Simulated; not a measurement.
A series of calculations on C$_{2}$H$_{2}$BrF

## 1. Relaxation

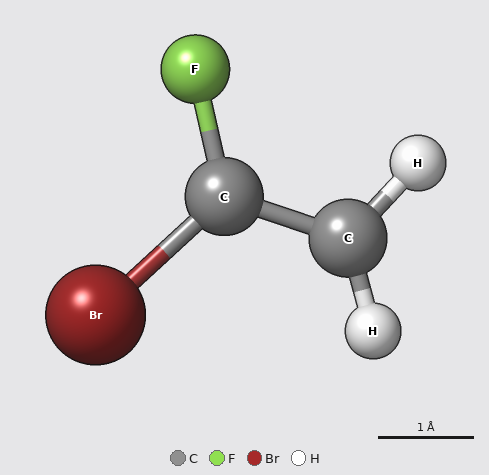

This is the input geometry for a relaxation of C2H2BrF. Style: ball-and-stick. Shown at a tilt.

The run was meant to prepare an end point of a later path (torsion) calculation, from a guessed geometry; whether the relaxed structure still is that end point isn't judged here.

All numbers below come from an electronic-structure code, RKS B3LYP-D4/def2-SVP.

Input
```yaml
crystal:
  periodic: [false, false, false]
  atoms:
    - { symbol: C, position_ang: [0.6366, 0.1021, 0.4547] }
    - { symbol: C, position_ang: [-0.5127, -0.0521, -0.2922] }
    - { symbol: F, position_ang: [-1.626, 0.717, -0.0522] }
    - { symbol: Br, position_ang: [-0.5401, -1.3109, -1.6451] }
    - { symbol: H, position_ang: [0.5941, 0.8973, 1.2004] }
    - { symbol: H, position_ang: [1.4902, -0.4174, 0.2883] }
basis:
  gaussian: { orbitals: def2-SVP }
hamiltonian:
  xc: b3lyp
  dispersion: d4
relax:
  f_tol: 0.015
  max_steps: 40
```

Run as
```bash
dft run input.yaml --threads 1 --pin off --max-ram 2048MiB --backend cpu --events-out ev --progress --plain --runs-dir out
```

What does the optimiser find from here?

The energy falls by 0.342 eV in 5 geometry steps. Largest force component: 5.3 eV/Å at the start, 0.0069 eV/Å at the end. The atom that moves furthest after the best rigid fit is F3 (0.089 Å). Largest moves by element: F 0.089 Å, Br 0.086 Å, C 0.056 Å, H 0.049 Å. Among the contacts that change: C1–H6 1.013 → 1.088 Å, C1–C2 1.379 → 1.329 Å, C2–F3 1.374 → 1.326 Å, C2–Br4 1.848 → 1.894 Å. Among the angles between lasting bonds that change: F3–C2–Br4 119.8° → 112.2°, C1–C2–Br4 119.0° → 124.7°, C2–C1–H5 114.8° → 119.1°.

Final geometry:

```xyz
6

C     0.6156    0.1536    0.4621
C    -0.4740   -0.0395   -0.2738
F    -1.5934    0.6510   -0.1029
Br   -0.6221   -1.3099   -1.6708
H     0.5991    0.9133    1.2463
H     1.5168   -0.4325    0.2931
```

The end point in the same view:

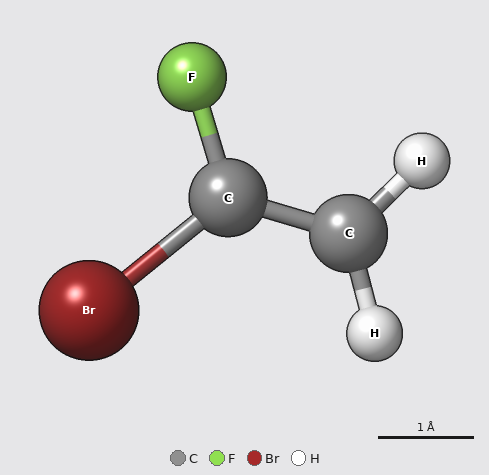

## 2. Relaxation

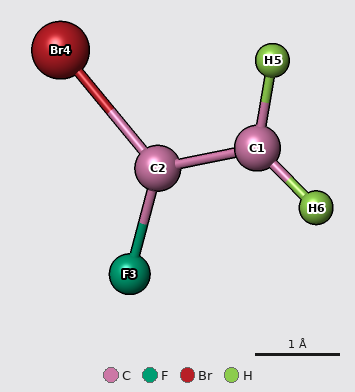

C$_{2}$H$_{2}$BrF, before the relaxation. The picture is a ball-and-stick view, seen from a free direction.

The run was meant to prepare an end point of a later path (torsion) calculation, from a guessed geometry; whether the relaxed structure still is that end point isn't judged here.

These are results of an electronic-structure code, RKS B3LYP-D4/def2-SVP, not measurements.

Input file:
```yaml
crystal:
  periodic: [false, false, false]
  atoms:
    - { symbol: C, position_ang: [0.6366, 0.1021, 0.4547] }
    - { symbol: C, position_ang: [-0.5127, -0.0521, -0.2922] }
    - { symbol: F, position_ang: [-0.58543, -0.98033, -1.30297] }
    - { symbol: Br, position_ang: [-1.97871, 1.00633, 0.09017] }
    - { symbol: H, position_ang: [0.5941, 0.8973, 1.2004] }
    - { symbol: H, position_ang: [1.4902, -0.4174, 0.2883] }
basis:
  gaussian: { orbitals: def2-SVP }
hamiltonian:
  xc: b3lyp
  dispersion: d4
relax:
  f_tol: 0.015
  max_steps: 40
```

Launched with:
```bash
dft run input.yaml --threads 1 --pin off --max-ram 2048MiB --backend cpu --events-out ev --progress --plain --runs-dir out
```

**Predict the outcome.**

Over 6 geometry steps the energy falls by 34.5 kJ/mol. Largest force component: 5 eV/Å at the start, 0.0023 eV/Å at the end. Br4 moves most after the best rigid fit: 0.15 Å. By element the largest moves are Br 0.15 Å, H 0.10 Å, F 0.09 Å, C 0.05 Å. Near-neighbour distances that change, for instance: C1–H6 1.013 → 1.092 Å, C1–C2 1.379 → 1.329 Å, C2–F3 1.374 → 1.326 Å, C2–Br4 1.848 → 1.894 Å. Bond angles that change, for instance: F3–C2–Br4 119.8° → 112.2°, C2–C1–H5 114.8° → 121.0°, C1–C2–Br4 119.0° → 124.7°.

The structure at the end:

```xyz
6

C     0.6263    0.1407    0.4547
C    -0.4838   -0.0271   -0.2563
F    -0.5902   -0.9196   -1.2314
Br   -2.0821    0.9583   -0.0102
H     0.6768    0.8838    1.2481
H     1.4970   -0.4803    0.2335
```

After the run, drawn alike:

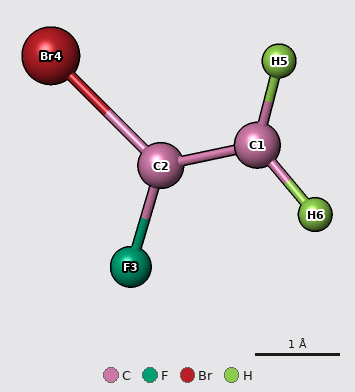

## 3. Path

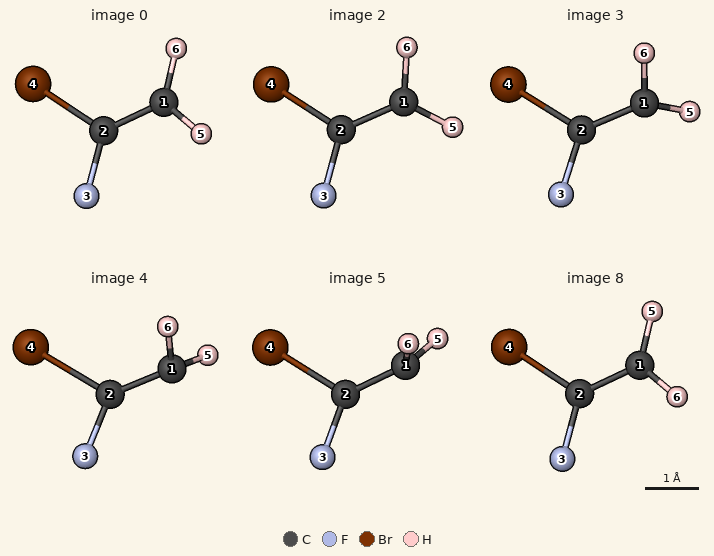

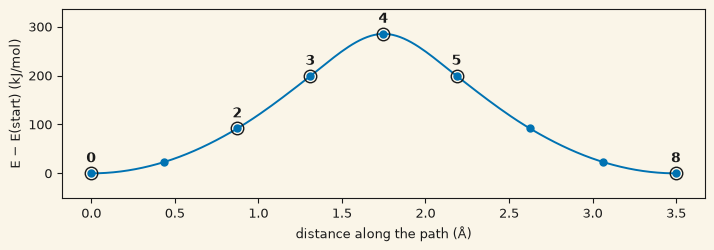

A nudged-elastic-band calculation for C2H2BrF. Images are numbered from 0 (start) to 8 (end). A ball-and-stick model, seen from a free direction.

Method: RKS B3LYP-D4/def2-SVP. Settings: 7 movable images; climbing image; force threshold 0.05 eV/Å; iteration limit 60; starting path through a guess of the saddle point.

Question: What happens along the path, and what is the barrier?

Answer: The barrier is about 285.5 kJ/mol in both directions, with image 4 at the top; the ends have the same energy. The motion is a rotation about the C1–C2 bond by about 180°. No bond forms or breaks between the ends. Among the angles between lasting bonds that change up to the highest image: F3–C2–Br4 112.2° → 101.8°, H5–C1–H6 119.9° → 111.9°. The band converged in 14 iterations. The largest component of the band force went from 43 to 0.031 eV/Å. The climbing image converged on the top of the path. Its vibrational analysis gives one imaginary mode (1626i cm⁻¹), as a transition state must have.

Cost: 2.9 min on 1 thread of Intel(R) Xeon(R) 6975P-C (Granite Rapids), on a shared host, peak memory 0.18 GiB.
